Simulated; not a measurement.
# Series on hcp Mg, by atoms in the cell

Do the results settle as the cell grows, and how fast does the cost rise?

Computed with an electronic-structure code: Kohn-Sham DFT, PBE, PAW (set soft_2). Every run is a single point, with the atoms held where the recipe put them (cutoff of the plane-wave runs 420 eV, fermi-dirac smearing of 0.1 eV).

First member: hcp Mg (a = 3.209 Å, c = 5.211 Å), 3 x 3 x 2 conventional cells; every coordinate displaced by a Gaussian of 0.03 Å.

Last member: hcp Mg (a = 3.209 Å, c = 5.211 Å), 5 x 5 x 3 conventional cells; every coordinate displaced by a Gaussian of 0.03 Å.

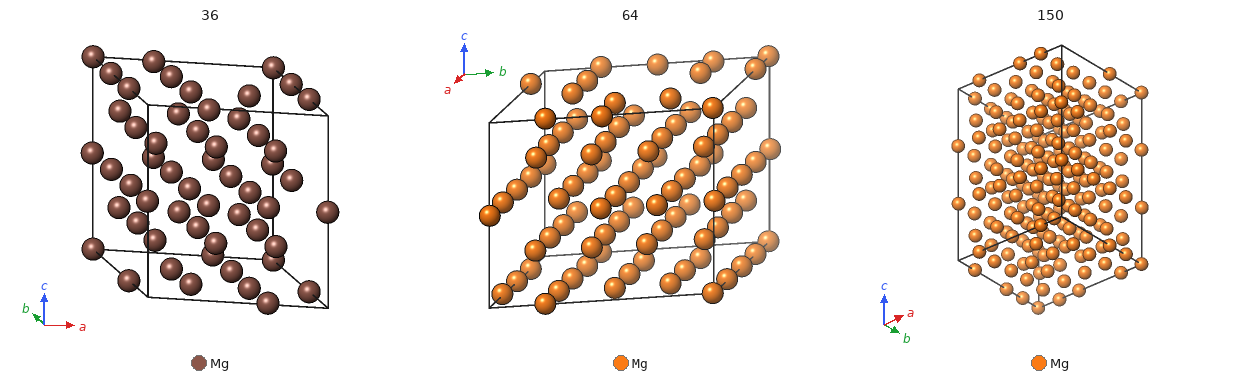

Three members of the series, labelled by atoms in the cell. Some periodic images of atoms are drawn too.

The members:

| atoms in the cell | reduced formula | atoms | valence electrons | k-mesh | basis | density (g/cm³) |
| --- | --- | --- | --- | --- | --- | --- |
| 36 | Mg | 36 | 360 | 1×1×1 | plane waves | 1.74 |
| 64 | Mg | 64 | 640 | 1×1×1 | plane waves | 1.74 |
| 150 | Mg | 150 | 1500 | 1×1×1 | plane waves | 1.74 |

The input of the first member, without its atom lines; other members have their own cell and atoms, and may differ in mesh, basis and outputs:

```yaml
crystal:
  lattice:
    - [9.627, 0.0, 0.0]
    - [-4.8135, 8.33723, 0.0]
    - [0.0, 0.0, 10.422]
  atoms:
    [... 36 lines ...]
kpoints:
  mp_grid: { grid: [1, 1, 1] }
hamiltonian:
  xc: pbe
scf:
  occupations: { method: fermi_dirac, width: 0.1 }
output:
  forces: true
  stress: true
  populations: intrinsic
  dos:
    method: { smearing: { sigma: 0.08 } }
    de: 0.1
    projected: { site_lists: { Mg: [Mg] } }
  eigenvalues: true
  write_density: true
  write_potential: true
  volumetric_format: npy
```

Results:

| atoms in the cell | energy less the largest cell's (meV/atom) | pressure (GPa) | r.m.s. force (eV/Å) |
| --- | --- | --- | --- |
| 36 | 358.7 | 0.356 | 0.0575 |
| 64 | 14.6 | -0.430 | 0.0786 |
| 150 | 0.0 | -0.327 | 0.0896 |

Bonds in each cell, which the recipe sets and DFT didn't move; cutoffs follow each cell's own g(r) within set bounds (mean length in Å, and neighbours of the second kind about the first):

| atoms in the cell | Mg-Mg length | Mg-Mg count |
| --- | --- | --- |
| 36 | 3.204 | 12.00 |
| 64 | 3.204 | 12.00 |
| 150 | 3.204 | 12.00 |

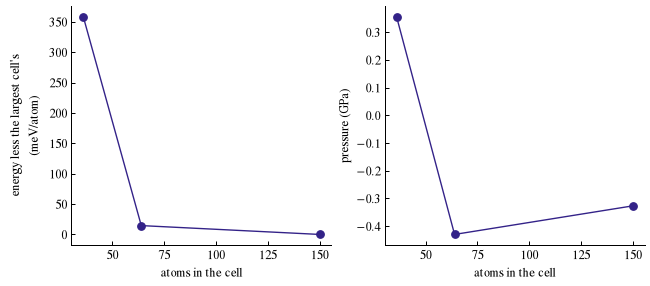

Results against atoms in the cell.

Cost on 8 threads of Arm Neoverse V1, shared host:

| atoms in the cell | atoms | basis | k-mesh | SCF cycles | time | host memory (GiB) | Δ force from the first basis (meV/Å) |
| --- | --- | --- | --- | --- | --- | --- | --- |
| 36 | 36 | plane waves | 1×1×1 | 7 | 3.3 s | 0.88 | - |
| 36 | 36 | support functions | 1×1×1 | 10 | 39 s | 2.2 | 0.18 |
| 64 | 64 | plane waves | 1×1×1 | 8 | 13 s | 1.8 | - |
| 64 | 64 | support functions | 1×1×1 | 10 | 51 s | 3.0 | 0.20 |
| 150 | 150 | plane waves | 1×1×1 | 10 | 2 min | 6.4 | - |
| 150 | 150 | support functions | 1×1×1 | 11 | 3.1 min | 6.0 | 0.22 |

Times include the outputs that each run asked for, on hosts shared with other jobs.

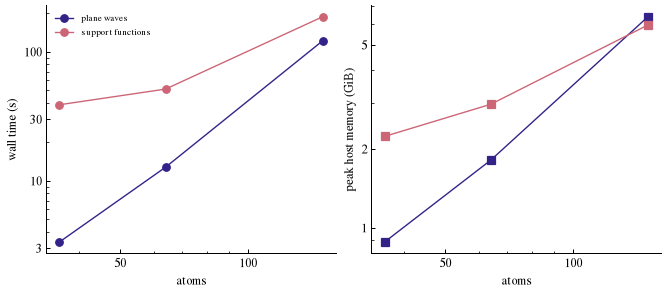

Wall time and memory against the number of atoms.

**Reading.** The energy per atom of the smallest cell lies 358.7 meV above that of the largest; what changes from cell to cell is the k-sampling and the random displacements. The two largest cells differ by 14.6 meV/atom, so the energy hasn't yet settled. The pressure is lowest at 64 atoms (-0.43 GPa) and highest at 36 atoms (0.36 GPa), with no steady trend. Support functions take 12 times the wall time of plane waves at 36 atoms and 1.5 times at 150 (the times hold unlike extra outputs; shared hosts, so rough). The r.m.s. force goes steadily from 0.058 eV/Å at 36 to 0.09 eV/Å at 150 atoms.

**Limits.** Some meshes are too coarse along the periodic directions to show band edges or a metallic band. The random displacements of the recipe add to the forces of every member.

[Logs are printed without paths, hosts, clocks, repeated set-up lines and the standing remarks that a program may print on its own settings, such as how far it seeks lower states.]

[Hosts, paths, dates, database ids (printed as entryN), source tags and the programs' standing remarks are cut or masked in the printed files.]
